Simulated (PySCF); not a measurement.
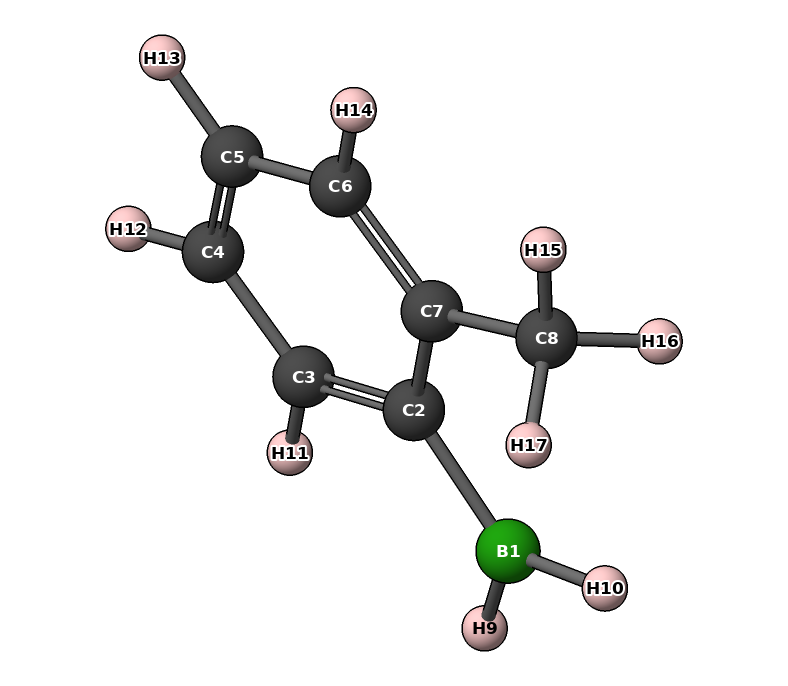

The questions are on isotropic NMR shieldings of the C atoms. The computed structure is the end point of a PBE0-D3(BJ)/def2-SVP optimisation. No frequency run is at hand to confirm it as a minimum. Properties computed with GIAO PBE0/pcSseg-1 NMR shielding, non-relativistic, IEF-PCM chloroform (PySCF 2.14.0).

Which C atom is the most shielded (lowest chemical shift)?

C8 (159.6 ppm).

Which C atom is the least shielded (highest chemical shift)?

C7 (27.5 ppm).

How wide is the range of C shifts?

132.1 ppm.

List the isotropic NMR shieldings of the C atoms.

| atom | σ (ppm) |
| --- | --- |
| C2 | 38.5 |
| C3 | 30.8 |
| C4 | 53.3 |
| C5 | 40.5 |
| C6 | 49.2 |
| C7 | 27.5 |
| C8 | 159.6 |

Timing: the PBE0/pcSseg-1 NMR shielding run behind this (17 atoms in its input) took 25 s of wall time on one thread (processor not recorded).
